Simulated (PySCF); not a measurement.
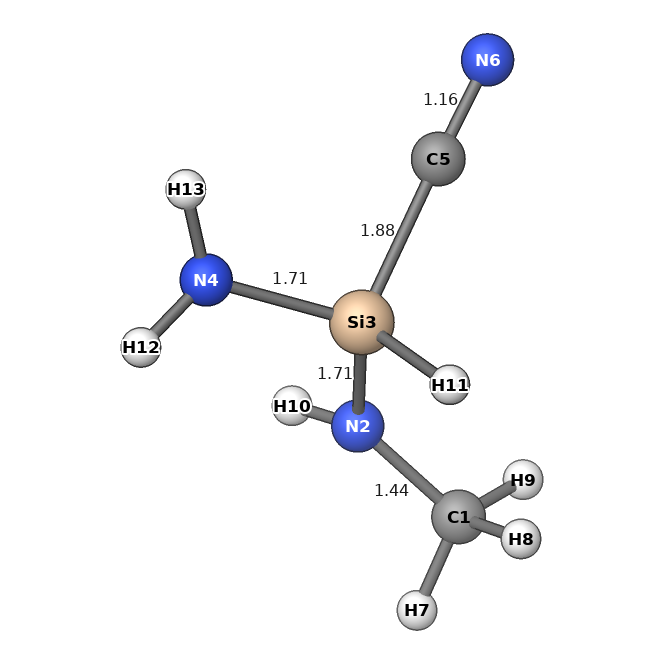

The numbers beside the sticks are distances in Å. Sticks don't show bond order. The geometry was computed by an optimisation with PBE0-D3(BJ)/def2-SVP. No frequency run is at hand to confirm it as a minimum.

Question: Which of the marked bonds are single, double, triple or aromatic?

Answer: C1–N2 single; N2–Si3 single; Si3–N4 single; Si3–C5 single; C5–N6 triple.

Question: Give the structure as SMILES.

Answer: CN[Si@H](N)C#N

The PBE0-D3(BJ)/def2-SVP geometry optimisation behind this (13 atoms in its input) took 90 s (wall time) on one thread of Arm Neoverse V1, with a peak memory of 0.5 GiB. The host was shared, so the time is rough.
